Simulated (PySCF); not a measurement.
## Electronic structure of C5H11FO3Si in real space

The calculation's input:

```
{"job": {"kind": "nmr", "xc": "PBE0", "basis": "pcSseg-1"}, "charge": 0, "multiplicity": 1}
C      3.753486     0.298258    -0.332361
C      2.621999    -0.350275     0.449101
O      1.400873     0.211593     0.054551
Si    -0.009501     0.141162     0.797112
O     -0.846191     1.363944     0.128131
C     -2.227701     1.248076     0.004787
C     -2.620556    -0.110304    -0.571296
F     -3.989580    -0.156917    -0.720727
C     -2.180289    -1.253485     0.340053
O     -0.792559    -1.262615     0.489528
H      4.704408    -0.140502    -0.043507
H      3.775279     1.365987    -0.133067
H      3.598304     0.148431    -1.396934
H      2.760590    -0.197395     1.524577
H      2.593955    -1.429341     0.261425
H      0.060686     0.307370     2.247834
H     -2.577075     2.046190    -0.657859
H     -2.707926     1.369986     0.983988
H     -2.177994    -0.232057    -1.566539
H     -2.670139    -1.137226     1.315134
H     -2.478988    -2.213938    -0.091483
```

Launched as:

```sh
OMP_NUM_THREADS=1 python probes_run.py task.json out
```

Geometry: GFN2-xTB.

Computed with PySCF 2.14.0, PBE0/pcSseg-1, SCF density, gas phase, non-relativistic.

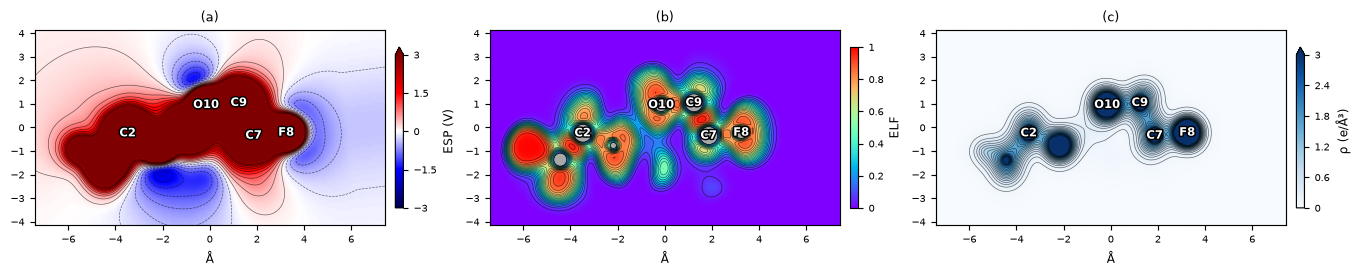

Figure 1. (a) molecular electrostatic potential; (b) electron localisation function; (c) total electron density on the plane of atoms F8, C7 and C9. Grey discs cover the atomic cores in the ELF map.

> Interpret the plot.

Atoms in the plane: C, F and O. C–F (1.38 Å): ρ is about 2.1 e/Å³ halfway, with its minimum of 1.6 e/Å³ about 0.5 Å from C; the ELF peaks at about 0.85 between the atoms, as expected for a polar covalent bond. C–O (1.40 Å): ρ at the midpoint is about 2.1 e/Å³, with its minimum of 1.8 e/Å³ about 0.5 Å from C; the ELF peaks at about 0.85 between the atoms; a shared but strongly polarised pair. C–C (1.53 Å): the density is about 1.7 e/Å³ at the midpoint; the ELF peaks at about 0.95 between the atoms, as expected for a covalent bond. The ELF also peaks beside O3, F8 and O10, away from the bonds: lone-pair regions. In this plane, outside the dense part of the molecule, the potential is most negative (−1.8 V) near O3, which lies off the plane.

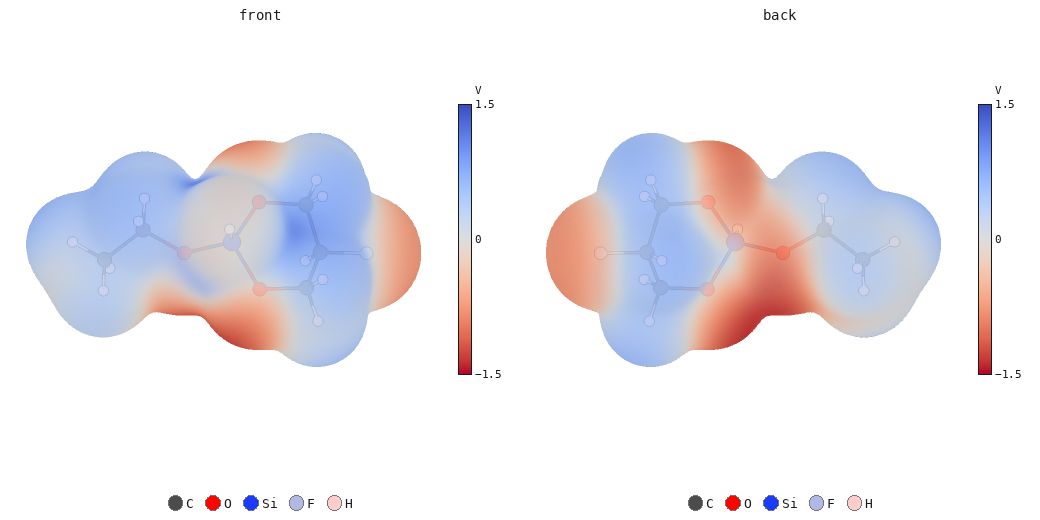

Figure 2. The molecular electrostatic potential painted on the density surface at 0.001 e/bohr³, seen from the front and from behind; red is negative and blue positive.

> Describe the electrostatic potential map.

The most negative region (about −1.3 V) lies over O3 and O5, the most positive (about +0.9 V) over Si4, H18 and H20.

> What dipole moment does the calculation give?

Its dipole moment is 1.51 D.

The PBE0/pcSseg-1 NMR shielding run behind this (21 atoms in its input) took 1.9 min of wall time on one thread of Arm Neoverse N1, with a peak memory of 1.1 GiB. The host was shared with other jobs.
